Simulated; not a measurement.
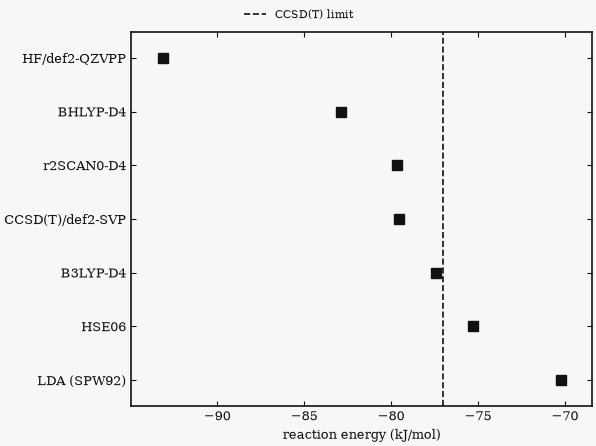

Electronic reaction energy of CH₇BSi₂ ([SiH3]B1C[SiH2]1) + HBr (Br) → CH₄BBrSi (BrB1C[SiH2]1) + SiH₄ ([SiH4]) (SMILES in brackets) at several levels (functionals in def2-TZVPP unless a basis is named), isolated molecules at PBE0-D4 triple-zeta geometries, minima by their frequencies, no zero-point or thermal terms. The line is frozen-core CCSD(T) at the basis limit (MP2 extrapolated from triple and quadruple zeta, plus CCSD(T) less MP2 in a smaller set). No dispersion term is added to HSE06. The distance of CCSD(T)/def2-SVP to the limit includes basis error.

Which level comes closest to the line (CCSD(T) limit), and which misses most?

Answer. Closest B3LYP-D4 (−77.4 kJ/mol), against −77.0 kJ/mol; farthest HF/def2-QZVPP (−93.1 kJ/mol).

What range do the values span, the line included?

Answer. From −93.1 kJ/mol (HF/def2-QZVPP) to −70.2 kJ/mol (LDA (SPW92)).

Known limits of this run: no scalar relativity up to krypton; outer-core shells are correlated without core-valence functions, which makes the correlated values less sure.
